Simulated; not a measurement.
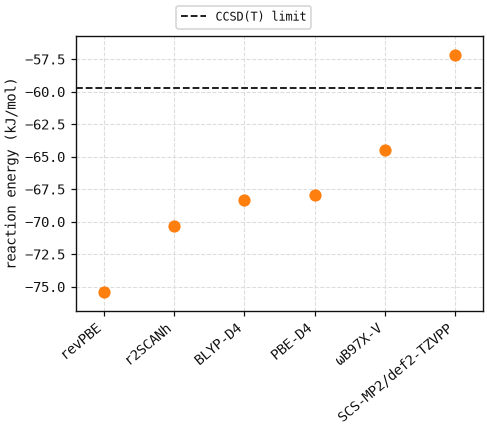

Electronic reaction energy of CH₇SbSi ([SiH3][CH2][SbH2]) + H₂S (S) → SbH₃S ([SH][SbH2]) + CH₆Si (C[SiH3]) (SMILES in brackets) at several levels (functionals in def2-TZVPP unless a basis is named), isolated molecules at PBE0-D4 triple-zeta geometries, minima by their frequencies, no zero-point or thermal terms. The line is frozen-core CCSD(T) at the basis limit (MP2 extrapolated from triple and quadruple zeta, plus CCSD(T) less MP2 in a smaller set). No dispersion term is added to revPBE and r2SCANh. The distance of SCS-MP2/def2-TZVPP to the limit includes basis error. Core potentials past Kr. The limit lies 4.9 kJ/mol from CCSD(T)/def2-TZVPP, so the line itself is uncertain by a part of that.

What do zero-point energy and temperature add?

Zero-point change 8.7 kJ/mol; at 298.15 K and 1 bar the CCSD(T) limit plus thermal terms gives an enthalpy of reaction of −52.9 and a free energy of −52.1 kJ/mol (harmonic PBE0-D4 modes, ideal gas).

Give the values.

| level | kJ/mol | less CCSD(T) limit |
| --- | --- | --- |
| revPBE | −75.4 | −15.7 |
| r2SCANh | −70.3 | −10.6 |
| BLYP-D4 | −68.3 | −8.6 |
| PBE-D4 | −67.9 | −8.2 |
| ωB97X-V | −64.5 | −4.8 |
| SCS-MP2/def2-TZVPP | −57.2 | 2.5 |
| CCSD(T) limit | −59.7 | 0.0 |

Known limits of this run: outer-core shells are correlated without core-valence functions, which makes the correlated values less sure; spin-orbit coupling is left out, and with Sb it can shift these values.
